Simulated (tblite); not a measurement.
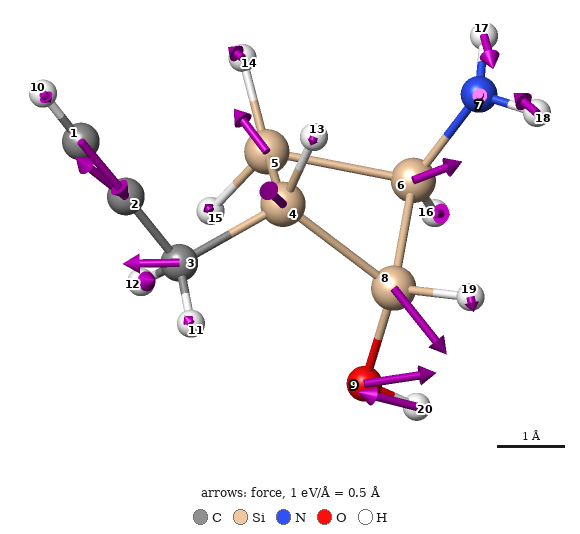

Starting geometry of C3H11NOSi4 with the computed forces as purple arrows. A ball-and-stick model, seen at a tilt.

These are results of GFN2-xTB geometry optimisation, gas phase (tblite 0.8.0), not measurements. 

Is this structure relaxed? If not, where do the atoms go?

Answer. It isn't relaxed: the largest force vector, on C atoms, is 2.55 eV/Å. The final displacements have little in common with the starting forces (cosine between the two patterns 0.13). The largest move after the best rigid fit is that of H15, 1.51 Å. By element the largest moves are H 1.51 Å, C 0.97 Å, Si 0.86 Å, N 0.71 Å, O 0.58 Å. Some distances before and after: Si4–Si8 2.214 → 2.361 Å, Si4–Si5 2.241 → 2.367 Å, Si5–Si6 2.243 → 2.360 Å, Si6–Si8 2.260 → 2.348 Å. Bond angles that change, for instance: H14–Si5–H15 116.6° → 102.2°, Si4–Si8–O9 116.6° → 102.5°, Si8–O9–H20 109.7° → 122.6°. Among other motions, torsion angles change about C3–Si4 by about 30°, Si4–Si5 by about 30°, Si4–Si8 by about 20°. After 203 geometry steps the energy has fallen by 29.2 kcal/mol.

A run of the GFN2-xTB geometry optimisation behind this (20 atoms in its input) took 4.4 s of wall time on one thread of Arm Neoverse N1, with a peak memory of 0.18 GiB. The host was shared with other jobs, which can slow a run.
